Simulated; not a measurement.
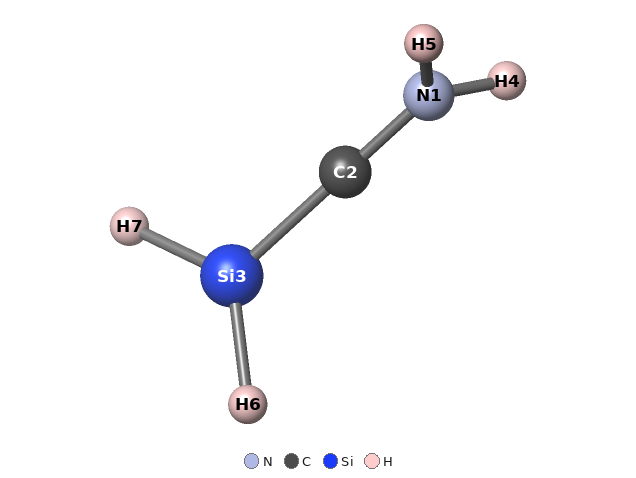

Numbered structure. Charge +1, singlet. Computed geometry: PBE0-D4/def2-TZVP optimisation. No frequency run is at hand to confirm it as a minimum.

Q: What is the geometry at Si3?

A: Si3 has 3 neighbours (C2 at 1.70, H6 at 1.47, H7 at 1.47 Å); the arrangement is trigonal planar.

Q: Describe the coordination of atom 2.

A: C2 has 2 neighbours (N1 at 1.25, Si3 at 1.70 Å); the arrangement is linear.

Q: How are the neighbours of atom 1 arranged?

A: N1 has 3 neighbours (C2 at 1.25, H4 at 1.02, H5 at 1.02 Å); the arrangement is trigonal planar.

The PBE0-D4/def2-TZVP run behind this (7 atoms in its input) took 76 s of wall time on 2 threads of Intel Xeon at 2.5 GHz. The host was shared, and the program was a development build.
